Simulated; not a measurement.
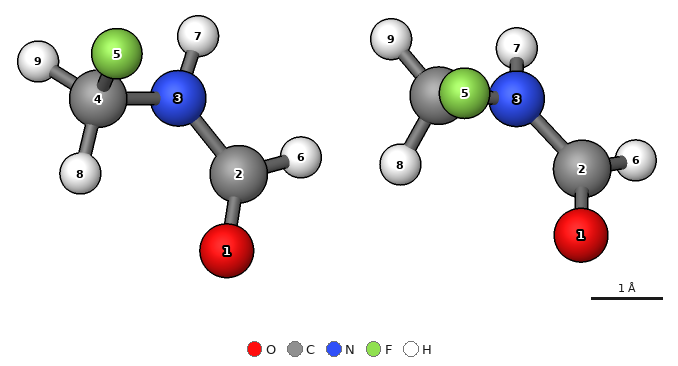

Two geometries of C₂H₄FNO, drawn at one scale. One is the start of a relaxation, the other its converged end. The picture is a ball-and-stick view, seen from a free direction.

The calculation used RKS PBE-D4/def2-SVP. (no spin polarisation; force threshold 0.015 eV/Å; at most 40 steps)

**Which of the two is the end point?**

The left one is the relaxed one. The run was meant to prepare an end point of a later path (torsion) calculation, from a guessed geometry; whether the relaxed structure still is that end point isn't judged here. The energy falls by 34.1 kJ/mol in 9 geometry steps. Largest force component: 2.4 eV/Å at the start, 0.0067 eV/Å at the end. F5 moves most after the best rigid fit: 0.58 Å. By element the largest moves are F 0.58 Å, O 0.49 Å, H 0.47 Å, C 0.15 Å, N 0.01 Å. Near-neighbour distances that change, for instance: C4–F5 1.325 → 1.389 Å, N3–C4 1.399 → 1.427 Å, C4–H9 1.089 → 1.111 Å, N3–H7 1.044 → 1.022 Å. Among the angles between lasting bonds that change: F5–C4–H9 114.4° → 107.7°, C4–N3–H7 115.3° → 118.8°, H8–C4–H9 107.5° → 111.0°. Among other motions, groups turn about N3–C4 by about 45°.

Cost: the PBE-D4/def2-SVP relaxation behind this (9 atoms in its input) took 16 s of wall time on one thread of Intel Xeon 6975P-C (Granite Rapids). Command: `dft run input.yaml --threads 1 --pin off --max-ram 2048MiB --backend cpu --events-out ev --progress --plain --runs-dir out`. The host was shared with other jobs. The program was a development build.
